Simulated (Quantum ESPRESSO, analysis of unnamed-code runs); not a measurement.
# C (Fd-3m):N3V, the line between charges 0/−1 (Quantum ESPRESSO), part 2 of 2

How strongly does a change of charge (0/−1) at N3V couple to the lattice of C (Fd-3m)? Model: a cell of 64 host atoms with 1 site emptied and 3 N put on sites of the host.

Quantum ESPRESSO 7.5; Quantum ESPRESSO plane-wave DFT, PBE, GBRV 1.5 PBE potentials; two charge states of a defect supercell and the line between their minima.

So far: Starting point; Relaxation at charge 0.

## 3. Relaxation at charge −1

Level of this step: Quantum ESPRESSO plane-wave DFT, PBE, GBRV 1.5 PBE potentials; relaxation of all atoms of a defect supercell at fixed charge in a uniform background (Quantum ESPRESSO).

The state with one electron more starts from the ideal cell with other random displacements.

pw.in

```
&CONTROL
  calculation = 'relax'
  prefix = 'pwscf'
  outdir = './tmp'
  pseudo_dir = './pseudo'
  tprnfor = .true.
  disk_io = 'low'
  nstep = 90
  forc_conv_thr = 0.00047
  etot_conv_thr = 0.0001
/
&SYSTEM
  ibrav = 0
  nat = 63
  ntyp = 2
  ecutwfc = 45
  ecutrho = 360
  nbnd = 136
  occupations = 'smearing'
  smearing = 'fd'
  degauss = 0.00073499
  tot_charge = -1
  nosym = .true.
/
&ELECTRONS
  conv_thr = 6d-08
  electron_maxstep = 100
  mixing_beta = 0.5
/
&IONS
  ion_dynamics = 'bfgs'
/
ATOMIC_SPECIES
C     12.0110 c_pbe_v1.2.uspp.F.UPF
N     14.0070 n_pbe_v1.2.uspp.F.UPF
CELL_PARAMETERS angstrom
   7.1418918431    0.0000000000    0.0000000000
   0.0000000000    7.1418918431    0.0000000000
   0.0000000000    0.0000000000    7.1418918431
ATOMIC_POSITIONS crystal
C     -0.0011836599   -0.0029025266    0.0019942824
C      0.0020298133    0.2497044724    0.2511381099
[... 13 atom lines left out ...]
N      0.3792534129    0.3720747477    0.6268648470
[... 6 atom lines left out ...]
N      0.3730242633    0.6273746087    0.3753310606
[... 14 atom lines left out ...]
N      0.6281752711    0.3761671023    0.3748772171
[... 5 atom lines left out ...]
C      0.7482055269    0.2518578796    0.4983815241
[... 5 atom lines left out ...]
C      0.5026876645    0.7480982916    0.2522711578
[... 9 atom lines left out ...]
C      0.6209114228    0.6220406285    0.6267949850
[... 2 atom lines left out ...]
C      0.8797418749    0.8754556156    0.6233632254
K_POINTS gamma
```

Command:

```
> OMP_NUM_THREADS=1 mpirun -n 4 pw.x -in pw.in > pw.out
```

Log:

```text
[shortened: banners, details of potentials and solvers, and blank lines are left out]
[banner, memory and clock lines left out]
     gamma-point specific algorithms are used
     bravais-lattice index     =            0
     lattice parameter (alat)  =      13.4962  a.u.
     unit-cell volume          =    2458.3086 (a.u.)^3
     number of atoms/cell      =           63
     number of atomic types    =            2
     number of electrons       =       256.00
     number of Kohn-Sham states=          136
     kinetic-energy cutoff     =      45.0000  Ry
     charge density cutoff     =     360.0000  Ry
     scf convergence threshold =      6.0E-08
     mixing beta               =       0.5000
     number of iterations used =            8  plain     mixing
     energy convergence thresh.=      1.0E-04
     force convergence thresh. =      4.7E-04
     Exchange-correlation= SLA  PW   PBE  PBE
                           (   1   4   3   4   0   0   0)
     nstep                     =           90
     crystal axes: (cart. coord. in units of alat)
               a(1) = (   1.000000   0.000000   0.000000 )
               a(2) = (   0.000000   1.000000   0.000000 )
               a(3) = (   0.000000   0.000000   1.000000 )
     PseudoPot. # 1 for C  read from file:
     c_pbe_v1.2.uspp.F.UPF
     Pseudo is Ultrasoft + core correction, Zval =  4.0
     PseudoPot. # 2 for N  read from file:
     n_pbe_v1.2.uspp.F.UPF
     Pseudo is Ultrasoft + core correction, Zval =  5.0
     atomic species   valence    mass     pseudopotential
     C                 4.00    12.01100     C ( 1.00)
     N                 5.00    14.00700     N ( 1.00)
     No symmetry found
[...]
Total force =     0.002176     Total SCF correction =     0.000050
[...]
number of scf cycles    =   8
     number of bfgs steps    =   7
     energy             old  =    -747.3942839325 Ry
     energy             new  =    -747.3942982074 Ry
     CASE: energy            _new < energy            _old
     new trust radius        =       0.0009290117 bohr
[...]
ATOMIC_POSITIONS (crystal)
C               -0.0001569430       -0.0005484303       -0.0002792239
[...]
Self-consistent Calculation
     iteration #  1     ecut=    45.00 Ry     beta= 0.50
     total energy              =    -747.39430261 Ry
     estimated scf accuracy    <       0.00000172 Ry
     iteration #  2     ecut=    45.00 Ry     beta= 0.50
[...]
total energy              =    -747.39430280 Ry
     estimated scf accuracy    <          9.7E-10 Ry
     iteration #  6     ecut=    45.00 Ry     beta= 0.50
[...]
k = 0.0000 0.0000 0.0000 (  6267 PWs)   bands (ev):
    -8.7568  -7.1653  -7.1649  -6.6620  -6.2804  -6.2804  -5.9523  -5.1005
[...]
the Fermi energy is    16.0998 ev
!    total energy              =    -747.39430280 Ry
     estimated scf accuracy    <          1.2E-10 Ry
[...]
convergence has been achieved in   6 iterations
     Forces acting on atoms (cartesian axes, Ry/au):
     atom    1 type  1   force =    -0.00004354    0.00001981    0.00002639
[...]
Total force =     0.001204     Total SCF correction =     0.000029
[...]
bfgs converged in   9 scf cycles and   8 bfgs steps
[...]
End of BFGS Geometry Optimization
     Final energy             =    -747.3943027991 Ry
[...]
ATOMIC_POSITIONS (crystal)
C               -0.0001569430       -0.0005484303       -0.0002792239
```

The steps of the relaxation:

| step | energy less that of the first step (eV) |
| --- | --- |
| 0 | 0.0000 |
| 1 | -1.7324 |
| 2 | -2.1150 |
| 3 | -2.1957 |
| 4 | -2.2077 |
| 5 | -2.2099 |
| 6 | -2.2105 |
| 7 | -2.2107 |
| 8 | -2.2108 |

The atoms that moved most (Å):

| atom | dx | dy | dz | length |
| --- | --- | --- | --- | --- |
| C60 | 0.109 | 0.099 | 0.067 | 0.161 |
| N16 | -0.115 | -0.067 | 0.071 | 0.151 |
| N38 | 0.063 | -0.096 | -0.085 | 0.142 |
| N23 | -0.071 | 0.066 | -0.088 | 0.130 |
| C28 | 0.010 | 0.009 | -0.064 | 0.066 |
| C34 | 0.050 | 0.014 | 0.038 | 0.064 |
| C50 | -0.057 | 0.003 | -0.007 | 0.057 |
| C7 | 0.045 | 0.008 | 0.034 | 0.056 |

Levels next to the filling edge at the end (bands from 1, the run's own zero):

| spin | band | energy (eV) | filled by count |
| --- | --- | --- | --- |
| both | 124 | 12.011 | yes |
| both | 125 | 12.424 | yes |
| both | 126 | 13.483 | yes |
| both | 127 | 13.484 | yes |
| both | 128 | 15.621 | yes |
| both | 129 | 17.134 | no |
| both | 130 | 17.187 | no |
| both | 131 | 17.187 | no |
| both | 132 | 17.431 | no |
| both | 133 | 17.431 | no |

From the first step to the last the energy fell by 2.211 eV, and the largest move was 0.16 Å (C60).

## 4. Single points along the line

The straight line between the two minima reduces the change of structure to one coordinate; points past both ends test how harmonic the wells are.

R(λ) = R₀ + λ (R₁ − R₀), centre of mass held: λ = 0 is the minimum of charge −1, λ = 1 that of charge 0. One of the runs, charge 0 at λ = 0:

pw.in

```
&CONTROL
  calculation = 'scf'
  prefix = 'pwscf'
  outdir = './tmp'
  pseudo_dir = './pseudo'
  tprnfor = .true.
  disk_io = 'low'
/
&SYSTEM
  ibrav = 0
  nat = 63
  ntyp = 2
  ecutwfc = 45
  ecutrho = 360
  nbnd = 136
  occupations = 'smearing'
  smearing = 'fd'
  degauss = 0.00073499
  nspin = 2
  starting_magnetization(1) = 0.125
  starting_magnetization(2) = 0.1
  tot_magnetization = 1
  nosym = .true.
/
&ELECTRONS
  conv_thr = 6d-08
  electron_maxstep = 100
  mixing_beta = 0.3
  startingpot = 'file'
  startingwfc = 'file'
/
ATOMIC_SPECIES
C     12.0110 c_pbe_v1.2.uspp.F.UPF
N     14.0070 n_pbe_v1.2.uspp.F.UPF
CELL_PARAMETERS angstrom
   7.1418918431    0.0000000000    0.0000000000
   0.0000000000    7.1418918431    0.0000000000
   0.0000000000    0.0000000000    7.1418918431
ATOMIC_POSITIONS crystal
C     -0.0001569430   -0.0005484303   -0.0002792239
C      0.0019029405    0.2501719422    0.2504378636
[... 13 atom lines left out ...]
N      0.3631336525    0.3627215100    0.6368361122
[... 6 atom lines left out ...]
N      0.3631397882    0.6365733249    0.3630481966
[... 14 atom lines left out ...]
N      0.6369576536    0.3627813463    0.3630122073
[... 18 atom lines left out ...]
C      0.5045469262    0.7475550107    0.7478430067
[... 1 atom line left out ...]
C      0.7479365699    0.7475535152    0.5044478939
C      0.6362065174    0.6358329470    0.6361136255
[... 2 atom lines left out ...]
C      0.8768765206    0.8764931741    0.6239706692
K_POINTS gamma
```

Log:

```text
[shortened: banners, details of potentials and solvers, and blank lines are left out]
[banner, memory and clock lines left out]
     gamma-point specific algorithms are used
     bravais-lattice index     =            0
     lattice parameter (alat)  =      13.4962  a.u.
     unit-cell volume          =    2458.3086 (a.u.)^3
     number of atoms/cell      =           63
     number of atomic types    =            2
     number of electrons       =       255.00 (up: 128.00, down: 127.00)
     number of Kohn-Sham states=          136
     kinetic-energy cutoff     =      45.0000  Ry
     charge density cutoff     =     360.0000  Ry
     scf convergence threshold =      6.0E-08
     mixing beta               =       0.3000
     number of iterations used =            8  plain     mixing
     Exchange-correlation= SLA  PW   PBE  PBE
                           (   1   4   3   4   0   0   0)
     crystal axes: (cart. coord. in units of alat)
[...]
total energy              =    -748.51734490 Ry
     estimated scf accuracy    <       0.18045104 Ry
     total magnetization       =     1.00 Bohr mag/cell
[...]
iteration # 10     ecut=    45.00 Ry     beta= 0.30
[...]
k = 0.0000 0.0000 0.0000 (  6267 PWs)   bands (ev):
    -8.7048  -7.1229  -7.1225  -6.6537  -6.2230  -6.2229  -6.0155  -5.0356
[...]
k = 0.0000 0.0000 0.0000 (  6267 PWs)   bands (ev):
    -8.6885  -7.1069  -7.1065  -6.6263  -6.2128  -6.2127  -5.9614  -5.0264
[...]
the spin up/dw Fermi energies are    14.4959   14.4959 ev
!    total energy              =    -748.53061226 Ry
     estimated scf accuracy    <       0.00000002 Ry
[...]
total magnetization       =     1.00 Bohr mag/cell
     absolute magnetization    =     1.17 Bohr mag/cell
     convergence has been achieved in  10 iterations
     Forces acting on atoms (cartesian axes, Ry/au):
     atom    1 type  1   force =     0.00075189    0.00081600    0.00082050
[...]
Total force =     0.112211     Total SCF correction =     0.000494
```

Energies over each state's relaxed minimum (eV):

| λ | Q (amu½ Å) | charge 0 | charge −1 |
| --- | --- | --- | --- |
| -0.4 | -0.108 | 0.1815 | 0.0145 |
| 0 | 0.000 | 0.0923 | 0.0000 |
| 0.5 | 0.135 | 0.0230 | 0.0224 |
| 1 | 0.269 | 0.0000 | 0.0886 |
| 1.4 | 0.377 | 0.0145 | 0.1725 |

## 5. Configuration-coordinate diagram

Each curve is fitted by a parabola E = ½ Ω² Q² through its minimum; S = relaxation energy / ħΩ.

ΔQ = 0.269 amu½ Å, ΔR = 0.077 Å, modal mass 12.4 amu.

| state | ħΩ (meV) | relaxation energy (eV) | S | largest miss (meV) |
| --- | --- | --- | --- | --- |
| charge 0 | 103.3 | 0.092 | 0.89 | 0.3 |
| charge −1 | 100.8 | 0.089 | 0.88 | 0.5 |

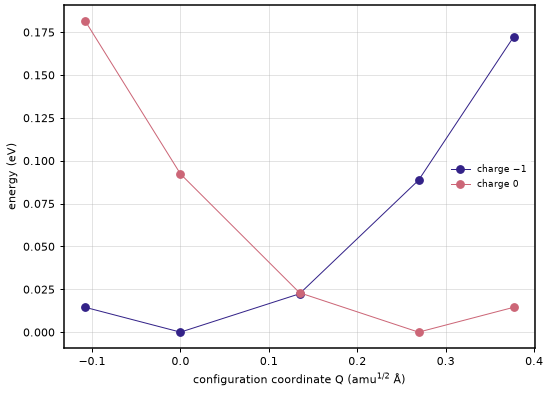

The computed points of both states, each from its own minimum.

## 6. Results

```json
{
 "ΔQ": "0.27 amu½ Å",
 "relaxation energy of charge 0": "0.09 eV",
 "relaxation energy of charge minus 1": "0.09 eV",
 "Huang–Rhys factor of charge minus 1": "0.9"
}
```

What this shows: The change of charge moves the atoms by ΔQ = 0.27 amu½ Å, and the cell's lattice takes up 0.09 eV (charge 0) and 0.09 eV (charge −1). From the minimum of charge −1 to that of charge 0 the largest moves are 0.02 to 0.03 Å, by 4 C atoms, 1.7 to 2.5 Å from the defect's centre. These are differences at fixed charge from uncorrected cell energies; ions beyond the cell can't answer, so in an ionic host they are too small. No level is placed here, since that needs the host's edges and a correction. Limits: one start from small random displacements, which can miss a deeper distorted minimum; one cell of 63 atoms at the zone centre, images 7.1 Å apart; that one point can miss the host's band edges, so a level near an edge may be bound by the sampling alone; PBE makes the gap too small and tends to spread out bound carriers.

[Logs are printed without paths, hosts, clocks, repeated set-up lines and the standing remarks that a program may print on its own settings, such as how far it seeks lower states.]

[Hosts, paths, dates, database ids (printed as entryN), source tags and the programs' standing remarks are cut or masked in the printed files.]
